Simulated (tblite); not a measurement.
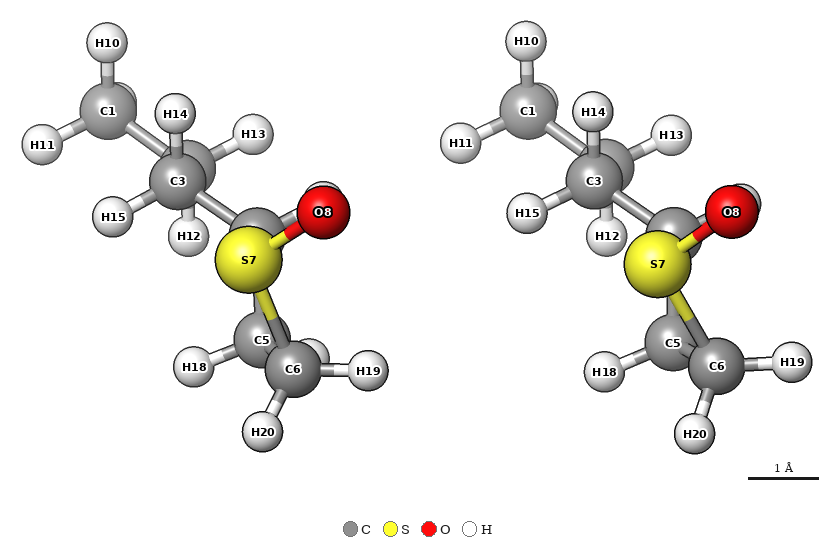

Two geometries of C6H12OS, drawn at one scale. One is the start of a relaxation, the other its converged end. Style: ball-and-stick. Shown from a free direction.

Computed with GFN2-xTB geometry optimisation, gas phase in tblite. 

Which geometry has the lower energy?

The left one is the relaxed one. Over 66 geometry steps the energy falls by 5.77 kcal/mol. An H atom moves most after the best rigid fit: 0.22 Å. Largest moves by element: H 0.22 Å, S 0.14 Å, O 0.13 Å, C 0.10 Å. Near-neighbour distances that change, for instance: C–C 1.570 → 1.529 Å, O–S 1.495 → 1.460 Å, C–C 1.544 → 1.524 Å, C–H 1.110 → 1.092 Å. Bond angles that change, for instance: S–C–H 113.6° → 108.4°, S–C–H 111.9° → 106.9°, C–S–O 105.1° → 109.8°. Cost: 0.76 s on 1 thread of Intel(R) Xeon(R) Platinum 8259CL CPU @ 2.50GHz (shared host).
